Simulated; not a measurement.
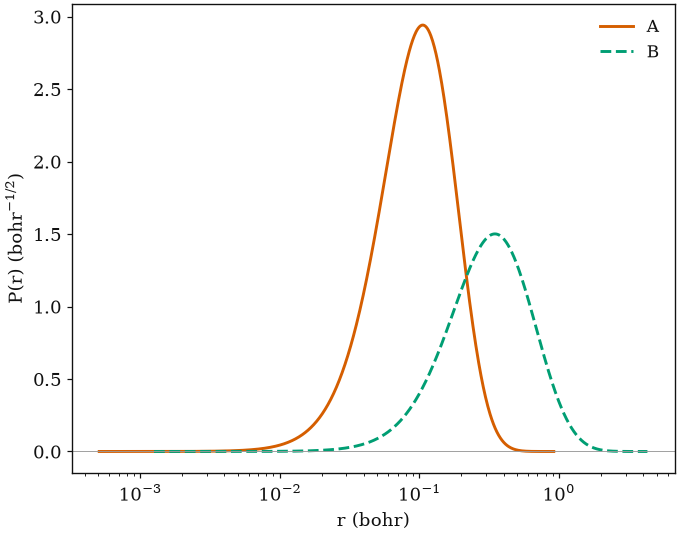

Two nuclei with the same 36 electrons, [Kr], were computed: Es⁶³⁺; Zr⁴⁺. Computed with the in-house radial solver: non-relativistic Kohn-Sham, PBE, spin-polarised, spherical densities, point nucleus.

The plot shows P(r) = r R(r) of the 3d up orbital in both runs.

Q: Which curve belongs to which run?

Answer: A is Es⁶³⁺ (⟨r⟩ = 0.126 bohr, eigenvalue −8070 eV); B is Zr⁴⁺ (⟨r⟩ = 0.451 bohr, eigenvalue −220.8 eV). The larger nuclear charge pulls the orbital in.

Timing: of two timed runs behind this, the shorter needed 0.23 s of wall time and the longer 0.26 s, on one thread (processor not recorded).
